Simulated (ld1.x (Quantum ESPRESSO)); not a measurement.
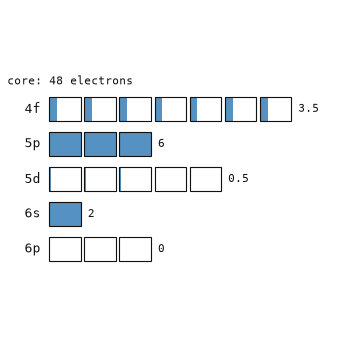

Figure 1. The valence shells of the reference configuration: a box for each of the 2l + 1 orbitals, shaded by the share of the shell that is filled, with the electron count at the right.

## Pseudopotential generation for Nd

- system: neodymium (Nd, Z = 60), core [Kr] 4d10 5s2, reference valence 4f3.5 5p6 5d0.5 6s2 6p0, valence charge 12.
- method: TM potential, PBE, fully relativistic, made with ld1.x (Quantum ESPRESSO) 7.5

## Input
```
 &input
   title='Nd', zed=60., rel=2, dft='PBE', iswitch=3,
   config='[Xe] 4f3.5 5d0.5 6s2 6p0', rel_dist='average',
   nld=7, rlderiv=3.90, eminld=-4.0, emaxld=5.0, deld=0.02
 /
 &inputp
   pseudotype=2, tm=.true., lloc=0,
   nlcc=.false.,
   file_pseudopw='Nd.UPF', file_wfcaegen='ae.wfc', file_wfcncgen='nc.wfc', file_beta='beta', file_chi='chi'
 /
4
5P  2  1   6.00   0.00  0.70  0.70  0.0
5D  3  2   0.50   0.00  2.05  2.05  0.0
4F  4  3   3.50   0.00  1.55  1.55  0.0
6S  1  0   2.00   0.00  3.60  3.60  0.0
 &test
   configts(1)='4f3.5 5p6 5d0.5 6s2 6p0'
 /
```

Hardware: 1 CPU thread, shared host.

Launched with:
```bash
ld1.x < Nd.in > Nd.out
```

## Output
```
     Program LD1 v.7.5
     --------------------------- All-electron run ----------------------------

     Nd
     dirac relativistic calculation

     atomic number is 60.00
     dft =PBE   lsd =0 sic =0 latt =0  beta=0.20 tr2=1.0E-14
     Exchange-correlation= PBE
                           (   1   4   3   4   0   0   0)
     mesh =1257 r(mesh) = 100.04854 a.u. xmin = -7.00 dx = 0.01250
     1 Ry =  13.60569312 eV, c = 137.03599908

     n l j   nl                  e(Ry)          e(Ha)          e(eV)
     Spin orbit split results
     1 0 0.5 1S 1( 2.00)     -3187.3496     -1593.6748    -43366.1012
     2 0 0.5 2S 1( 2.00)      -515.4873      -257.7437     -7013.5624
     2 1 0.5 2P 1( 2.00)      -487.6576      -243.8288     -6634.9197
     2 1 1.5 2P 1( 4.00)      -449.4340      -224.7170     -6114.8607
     3 0 0.5 3S 1( 2.00)      -112.0414       -56.0207     -1524.4008
     3 1 0.5 3P 1( 2.00)      -100.1651       -50.0826     -1362.8162
     3 1 1.5 3P 1( 4.00)       -92.5352       -46.2676     -1259.0054
     4 0 0.5 4S 1( 2.00)       -22.4695       -11.2348      -305.7133
     4 1 0.5 4P 1( 2.00)       -17.9862        -8.9931      -244.7146
     4 1 1.5 4P 1( 4.00)       -16.3279        -8.1640      -222.1531
     3 2 1.5 3D 1( 4.00)       -71.8679       -35.9339      -977.8123
     3 2 2.5 3D 1( 6.00)       -70.2190       -35.1095      -955.3777
     5 0 0.5 5S 1( 2.00)        -3.0858        -1.5429       -41.9843
     5 1 0.5 5P 1( 2.00)        -1.8768        -0.9384       -25.5357
     5 1 1.5 5P 1( 4.00)        -1.6474        -0.8237       -22.4135
     4 2 1.5 4D 1( 4.00)        -8.9608        -4.4804      -121.9182
     4 2 2.5 4D 1( 6.00)        -8.6671        -4.3335      -117.9219
     4 3 2.5 4F 1( 1.50)        -0.3231        -0.1616        -4.3965
     4 3 3.5 4F 1( 2.00)        -0.2916        -0.1458        -3.9677
     5 2 1.5 5D 1( 0.20)        -0.1860        -0.0930        -2.5309
     5 2 2.5 5D 1( 0.30)        -0.1716        -0.0858        -2.3347
     6 0 0.5 6S 1( 2.00)        -0.2720        -0.1360        -3.7005
     6 1 0.5 6P 1( 0.00)        -0.1050        -0.0525        -1.4290
     6 1 1.5 6P 1( 0.00)        -0.0915        -0.0457        -1.2447
     Averaged results
     1 0     1S 1( 2.00)     -3187.3496     -1593.6748    -43366.1012
     2 0     2S 1( 2.00)      -515.4873      -257.7437     -7013.5624
     2 1     2P 1( 6.00)      -462.1752      -231.0876     -6288.2137
     3 0     3S 1( 2.00)      -112.0414       -56.0207     -1524.4008
     3 1     3P 1( 6.00)       -95.0785       -47.5393     -1293.6090
     4 0     4S 1( 2.00)       -22.4695       -11.2348      -305.7133
     4 1     4P 1( 6.00)       -16.8807        -8.4403      -229.6736
     3 2     3D 1(10.00)       -70.8785       -35.4393      -964.3516
     5 0     5S 1( 2.00)        -3.0858        -1.5429       -41.9843
     5 1     5P 1( 6.00)        -1.7239        -0.8619       -23.4542
     4 2     4D 1(10.00)        -8.7846        -4.3923      -119.5204
     4 3     4F 1( 3.50)        -0.3051        -0.1526        -4.1515
     5 2     5D 1( 0.50)        -0.1774        -0.0887        -2.4132
     6 0     6S 1( 2.00)        -0.2720        -0.1360        -3.7005
     6 1     6P 1( 0.00)        -0.0960        -0.0480        -1.3061

     final scf error:  9.6E-15 reached in  31 iterations

     Etot =  -19259.731376 Ry,   -9629.865688 Ha, -262041.994739 eV

     Ekin =   20772.578244 Ry,   10386.289122 Ha,  282625.324956 eV
     Encl =  -47048.397944 Ry,  -23524.198972 Ha, -640126.064350 eV
     Eh   =    7462.000932 Ry,    3731.000466 Ha,  101525.694767 eV
     Exc  =    -445.912609 Ry,    -222.956304 Ha,   -6066.950112 eV

     normalization and overlap integrals

     s(1S/1S) =  1.000000  <r> =   0.0236  <r2> =    0.0008  r(max) =   0.0151
     s(2S/2S) =  1.000000  <r> =   0.1005  <r2> =    0.0120  r(max) =   0.0857
     s(2P/2P) =  1.000000  <r> =   0.0842  <r2> =    0.0088  r(max) =   0.0651
     s(2P/2P) =  1.000000  <r> =   0.0906  <r2> =    0.0100  r(max) =   0.0702
     s(3S/3S) =  1.000000  <r> =   0.2659  <r2> =    0.0809  r(max) =   0.2449
     s(3P/3P) =  1.000000  <r> =   0.2556  <r2> =    0.0760  r(max) =   0.2301
     s(3P/3P) =  1.000000  <r> =   0.2681  <r2> =    0.0833  r(max) =   0.2419
     s(4S/4S) =  1.000000  <r> =   0.6068  <r2> =    0.4157  r(max) =   0.5659
     s(4P/4P) =  1.000000  <r> =   0.6231  <r2> =    0.4418  r(max) =   0.5730
     s(4P/4P) =  1.000000  <r> =   0.6512  <r2> =    0.4822  r(max) =   0.5949
     s(3D/3D) =  1.000000  <r> =   0.2394  <r2> =    0.0676  r(max) =   0.1956
     s(3D/3D) =  1.000000  <r> =   0.2433  <r2> =    0.0697  r(max) =   0.1980
     s(5S/5S) =  1.000000  <r> =   1.4619  <r2> =    2.4033  r(max) =   1.3076
     s(5P/5P) =  1.000000  <r> =   1.6465  <r2> =    3.0774  r(max) =   1.4451
     s(5P/5P) =  1.000000  <r> =   1.7358  <r2> =    3.4241  r(max) =   1.5003
     s(4D/4D) =  1.000000  <r> =   0.6996  <r2> =    0.5680  r(max) =   0.6100
     s(4D/4D) =  1.000000  <r> =   0.7096  <r2> =    0.5843  r(max) =   0.6254
     s(4F/4F) =  1.000000  <r> =   1.0449  <r2> =    1.4852  r(max) =   0.6575
     s(4F/4F) =  1.000000  <r> =   1.0611  <r2> =    1.5404  r(max) =   0.6575
     s(5D/5D) =  1.000000  <r> =   3.0295  <r2> =   11.2997  r(max) =   2.1290
     s(5D/5D) =  1.000000  <r> =   3.1237  <r2> =   12.0381  r(max) =   2.1829
     s(6S/6S) =  1.000000  <r> =   4.3218  <r2> =   21.1876  r(max) =   3.6901
     s(6P/6P) =  1.000000  <r> =   5.7435  <r2> =   37.9040  r(max) =   4.7382
     s(6P/6P) =  1.000000  <r> =   6.0622  <r2> =   42.2270  r(max) =   4.9811

     ------------------------ End of All-electron run ------------------------

     --------------------- Generating NC pseudopotential ---------------------

      Generating local pot.: lloc=0, matching radius rcloc =   3.6000

     Fully relativistic calculation: |psi|^2

     Wfc 5P LC norm =  0.99982264 SC norm =  0.00017734 missing  0.00000002

     Wfc 5P LC norm =  0.99983949 SC norm =  0.00016044 missing  0.00000007

     Wfc 5D LC norm =  0.99994330 SC norm =  0.00005668 missing  0.00000002

     Wfc 5D LC norm =  0.99994653 SC norm =  0.00005135 missing  0.00000212

     Wfc 4F LC norm =  0.99961061 SC norm =  0.00038939 missing  0.00000000

     Wfc 4F LC norm =  0.99961779 SC norm =  0.00038212 missing  0.00000008

      Wfc   5P  rcut= 0.709  Using Troullier-Martins method

      Wfc   5P  rcut= 0.709  Using Troullier-Martins method

      Wfc   5D  rcut= 2.025  Using Troullier-Martins method

      Wfc   5D  rcut= 2.025  Using Troullier-Martins method

      Wfc   4F  rcut= 1.538  Using Troullier-Martins method

      Wfc   4F  rcut= 1.538  Using Troullier-Martins method

       Warning: n=2, l=1 expected 0 nodes, found 1
       Setting wfc to zero for this iteration
       (This warning will only be printed once per wavefunction)

     ------------------- End of pseudopotential generation -------------------

     --------------------------- All-electron run ----------------------------

     Nd
     dirac relativistic calculation

     atomic number is 60.00
     dft =PBE   lsd =0 sic =0 latt =0  beta=0.20 tr2=1.0E-14
     Exchange-correlation= PBE
                           (   1   4   3   4   0   0   0)
     mesh =1257 r(mesh) = 100.04854 a.u. xmin = -7.00 dx = 0.01250
     1 Ry =  13.60569312 eV, c = 137.03599908

     n l j   nl                  e(Ry)          e(Ha)          e(eV)
     Spin orbit split results
     1 0 0.5 1S 1( 2.00)     -3187.3496     -1593.6748    -43366.1012
     2 0 0.5 2S 1( 2.00)      -515.4873      -257.7437     -7013.5624
     2 1 0.5 2P 1( 2.00)      -487.6576      -243.8288     -6634.9197
     2 1 1.5 2P 1( 4.00)      -449.4340      -224.7170     -6114.8607
     3 0 0.5 3S 1( 2.00)      -112.0414       -56.0207     -1524.4008
     3 1 0.5 3P 1( 2.00)      -100.1651       -50.0826     -1362.8162
     3 1 1.5 3P 1( 4.00)       -92.5352       -46.2676     -1259.0054
     4 0 0.5 4S 1( 2.00)       -22.4695       -11.2348      -305.7133
     4 1 0.5 4P 1( 2.00)       -17.9862        -8.9931      -244.7146
     4 1 1.5 4P 1( 4.00)       -16.3279        -8.1640      -222.1531
     3 2 1.5 3D 1( 4.00)       -71.8679       -35.9339      -977.8123
     3 2 2.5 3D 1( 6.00)       -70.2190       -35.1095      -955.3777
     5 0 0.5 5S 1( 2.00)        -3.0858        -1.5429       -41.9843
     5 1 0.5 5P 1( 2.00)        -1.8768        -0.9384       -25.5357
     5 1 1.5 5P 1( 4.00)        -1.6474        -0.8237       -22.4135
     4 2 1.5 4D 1( 4.00)        -8.9608        -4.4804      -121.9182
     4 2 2.5 4D 1( 6.00)        -8.6671        -4.3335      -117.9219
     4 3 2.5 4F 1( 1.50)        -0.3231        -0.1616        -4.3965
     4 3 3.5 4F 1( 2.00)        -0.2916        -0.1458        -3.9677
     5 2 1.5 5D 1( 0.20)        -0.1860        -0.0930        -2.5309
     5 2 2.5 5D 1( 0.30)        -0.1716        -0.0858        -2.3347
     6 0 0.5 6S 1( 2.00)        -0.2720        -0.1360        -3.7005
     6 1 0.5 6P 1( 0.00)        -0.1050        -0.0525        -1.4290
     6 1 1.5 6P 1( 0.00)        -0.0915        -0.0457        -1.2447
     Averaged results
     1 0     1S 1( 2.00)     -3187.3496     -1593.6748    -43366.1012
     2 0     2S 1( 2.00)      -515.4873      -257.7437     -7013.5624
     2 1     2P 1( 6.00)      -462.1752      -231.0876     -6288.2137
     3 0     3S 1( 2.00)      -112.0414       -56.0207     -1524.4008
     3 1     3P 1( 6.00)       -95.0785       -47.5393     -1293.6090
     4 0     4S 1( 2.00)       -22.4695       -11.2348      -305.7133
     4 1     4P 1( 6.00)       -16.8807        -8.4403      -229.6736
     3 2     3D 1(10.00)       -70.8785       -35.4393      -964.3516
     5 0     5S 1( 2.00)        -3.0858        -1.5429       -41.9843
     5 1     5P 1( 6.00)        -1.7239        -0.8619       -23.4542
     4 2     4D 1(10.00)        -8.7846        -4.3923      -119.5204
     4 3     4F 1( 3.50)        -0.3051        -0.1526        -4.1515
     5 2     5D 1( 0.50)        -0.1774        -0.0887        -2.4132
     6 0     6S 1( 2.00)        -0.2720        -0.1360        -3.7005
     6 1     6P 1( 0.00)        -0.0960        -0.0480        -1.3061

     final scf error:  9.6E-15 reached in  31 iterations

     Etot =  -19259.731376 Ry,   -9629.865688 Ha, -262041.994739 eV

     Ekin =   20772.578244 Ry,   10386.289122 Ha,  282625.324956 eV
     Encl =  -47048.397944 Ry,  -23524.198972 Ha, -640126.064350 eV
     Eh   =    7462.000932 Ry,    3731.000466 Ha,  101525.694767 eV
     Exc  =    -445.912609 Ry,    -222.956304 Ha,   -6066.950112 eV

     normalization and overlap integrals

     s(1S/1S) =  1.000000  <r> =   0.0236  <r2> =    0.0008  r(max) =   0.0151
     s(2S/2S) =  1.000000  <r> =   0.1005  <r2> =    0.0120  r(max) =   0.0857
     s(2P/2P) =  1.000000  <r> =   0.0842  <r2> =    0.0088  r(max) =   0.0651
     s(2P/2P) =  1.000000  <r> =   0.0906  <r2> =    0.0100  r(max) =   0.0702
     s(3S/3S) =  1.000000  <r> =   0.2659  <r2> =    0.0809  r(max) =   0.2449
     s(3P/3P) =  1.000000  <r> =   0.2556  <r2> =    0.0760  r(max) =   0.2301
     s(3P/3P) =  1.000000  <r> =   0.2681  <r2> =    0.0833  r(max) =   0.2419
     s(4S/4S) =  1.000000  <r> =   0.6068  <r2> =    0.4157  r(max) =   0.5659
     s(4P/4P) =  1.000000  <r> =   0.6231  <r2> =    0.4418  r(max) =   0.5730
     s(4P/4P) =  1.000000  <r> =   0.6512  <r2> =    0.4822  r(max) =   0.5949
     s(3D/3D) =  1.000000  <r> =   0.2394  <r2> =    0.0676  r(max) =   0.1956
     s(3D/3D) =  1.000000  <r> =   0.2433  <r2> =    0.0697  r(max) =   0.1980
     s(5S/5S) =  1.000000  <r> =   1.4619  <r2> =    2.4033  r(max) =   1.3076
     s(5P/5P) =  1.000000  <r> =   1.6465  <r2> =    3.0774  r(max) =   1.4451
     s(5P/5P) =  1.000000  <r> =   1.7358  <r2> =    3.4241  r(max) =   1.5003
     s(4D/4D) =  1.000000  <r> =   0.6996  <r2> =    0.5680  r(max) =   0.6100
     s(4D/4D) =  1.000000  <r> =   0.7096  <r2> =    0.5843  r(max) =   0.6254
     s(4F/4F) =  1.000000  <r> =   1.0449  <r2> =    1.4852  r(max) =   0.6575
     s(4F/4F) =  1.000000  <r> =   1.0611  <r2> =    1.5404  r(max) =   0.6575
     s(5D/5D) =  1.000000  <r> =   3.0295  <r2> =   11.2997  r(max) =   2.1290
     s(5D/5D) =  1.000000  <r> =   3.1237  <r2> =   12.0381  r(max) =   2.1829
     s(6S/6S) =  1.000000  <r> =   4.3218  <r2> =   21.1876  r(max) =   3.6901
     s(6P/6P) =  1.000000  <r> =   5.7435  <r2> =   37.9040  r(max) =   4.7382
     s(6P/6P) =  1.000000  <r> =   6.0622  <r2> =   42.2270  r(max) =   4.9811

     ------------------------ End of All-electron run ------------------------

     Computing logarithmic derivative in   3.90370

       Warning: n=4, l=3 expected 0 nodes, found 1
       Setting wfc to zero for this iteration
       (This warning will only be printed once per wavefunction)

       Warning: n=3, l=2 expected 0 nodes, found 1
       Setting wfc to zero for this iteration
       (This warning will only be printed once per wavefunction)

       Warning: n=1, l=0 expected 0 nodes, found 1
       Setting wfc to zero for this iteration
       (This warning will only be printed once per wavefunction)

     Message from routine run_pseudo:
     Warning: convergence not achieved

       Warning: n=3, l=1 expected 1 nodes, found 3
       Setting wfc to zero for this iteration
       (This warning will only be printed once per wavefunction)

     Computing logarithmic derivative in   3.90370
     Computing the partial wave expansion
       no projector for channel:   0
     R is outside the sphere for l=    1 j= 0.50
     R is outside the sphere for l=    1 j= 1.50
     R is outside the sphere for l=    2 j= 1.50
     R is outside the sphere for l=    2 j= 2.50
     R is outside the sphere for l=    3 j= 2.50
     R is outside the sphere for l=    3 j= 3.50

     ---------------------- Testing the pseudopotential ----------------------

     Nd
     dirac relativistic calculation

     atomic number is 60.00   valence charge is 12.00
     dft =PBE   lsd =0 sic =0 latt =0  beta=0.20 tr2=1.0E-14
     mesh =1257 r(mesh) = 100.04854 xmin = -7.00 dx = 0.01250

     n l  j  nl             e AE (Ry)       e PS (Ry)    De AE-PS (Ry)
     4 3 2.5 4F   1( 1.50)       -0.32314       -0.02908       -0.29406  !
     4 3 3.5 4F   1( 2.00)       -0.29162       -0.02625       -0.26538  !
     2 1 0.5 5P   1( 2.00)       -1.87684       -1.87684        0.00000
     2 1 1.5 5P   1( 4.00)       -1.64736       -1.64736        0.00000
     3 2 1.5 5D   1( 0.20)       -0.18602       -0.01674       -0.16928  !
     3 2 2.5 5D   1( 0.30)       -0.17159       -0.01544       -0.15615  !
     1 0 0.5 6S   1( 2.00)       -0.27198       -0.00000       -0.27198  !
     3 1 0.5 6P   1( 0.00)       -0.10503       -0.10503        0.00000
     3 1 1.5 6P   1( 0.00)       -0.09148       -0.09148        0.00000

     eps = 1.8E-01  iter =201

     Etot =  -19259.731376 Ry,   -9629.865688 Ha, -262041.994739 eV
     Etotps =   -12.338030 Ry,      -6.169015 Ha,    -167.867445 eV

     Ekin =      -4.224495 Ry,      -2.112247 Ha,     -57.477176 eV
     Encl =      -8.953189 Ry,      -4.476594 Ha,    -121.814340 eV
     Ehrt =       2.299818 Ry,       1.149909 Ha,      31.290623 eV
     Ecxc =      -1.460165 Ry,      -0.730082 Ha,     -19.866552 eV

     ---------------------- End of pseudopotential test ----------------------
```

## What the run reported

- outcome: not converged
- wall time: 4.7 s

## Diagnosis

The pseudo-atom did not reach self-consistency. The 5p radius (0.700 bohr) lies inside the outermost all-electron node (0.769 bohr).
